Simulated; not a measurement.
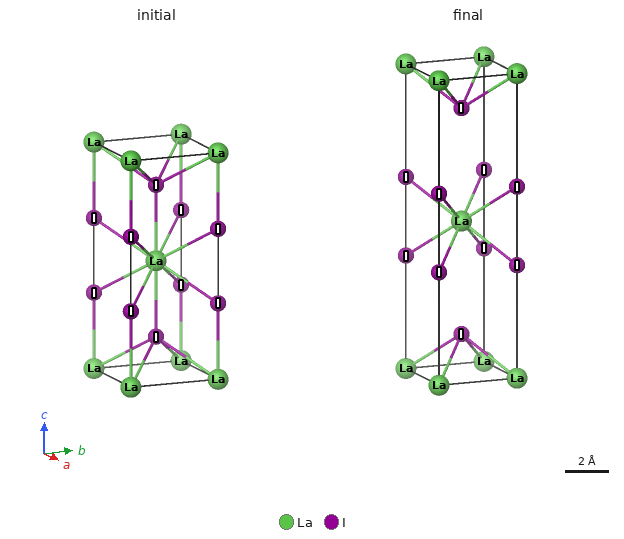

The structure of crystalline LaI$_{2}$ (a generated structure, set up in I4/mmm) (coarse preliminary run) before (left) and after (right) a relaxation, at one scale.

A ball-and-stick model of the conventional cell (2 times the calculation's cell), seen slightly off an axis. Lengths and directions refer to the drawn axes.

Theory: DFT r2SCAN, scalar-relativistic, plane waves, PAW. Settings: plane-wave cutoff 500 eV; k-point mesh 6 × 6 × 6; occupations gaussian; smearing width 0.1 eV; no spin polarisation; cell and atoms relaxed; force threshold 0.05 eV/Å; at most 80 steps.

### Summarise the run.

The largest moves relative to the cell, 0.52 Å, are those of I atoms. La stays in place. The drawn cell changes as follows: a = b 4.445 → 3.978 Å (−10.5 %), c 10.878 → 14.634 Å (+34.5 %); the volume changes by +7.7 %. Near-neighbour distances that change, for instance: I–La 3.647 → 5.429 Å, I–La 3.618 → 3.388 Å. Bonds break, among them: I–La (3.65 → 5.43 Å). Among the angles between lasting bonds that change: La–I–La 120.6° → 112.2°, La–I–La 75.8° → 71.9°. The space group stays I4/mmm (No. 139). Over 9 accepted moves (11 points after the start) the energy falls by 259 meV per atom. Largest force component: 0.7 eV/Å at the start, 0.039 eV/Å at the end. The pressure goes from −2.09 to −0.09 GPa. The SCF was repeated twice at an unchanged geometry on a basis and grid sized afresh for the cell, which shifted the energy by 5.8 meV per atom at most.

Limits of the set-up: an odd number of electrons was run without spin polarisation, which fails if the electron would localise; layers or molecules are held without a dispersion correction, so their spacing is unreliable.

Time and hardware: the r2SCAN cell relaxation behind this (3 atoms in its input) took 62 s of wall time on 4 threads of Arm Neoverse V1, with a peak memory of 1.5 GiB. Launch command: `dft run input.yaml --threads 4 --pin off --max-ram 10240MiB --backend cpu --events-out ev --progress --plain --runs-dir out`. The host was shared with other jobs. The program was a development build.
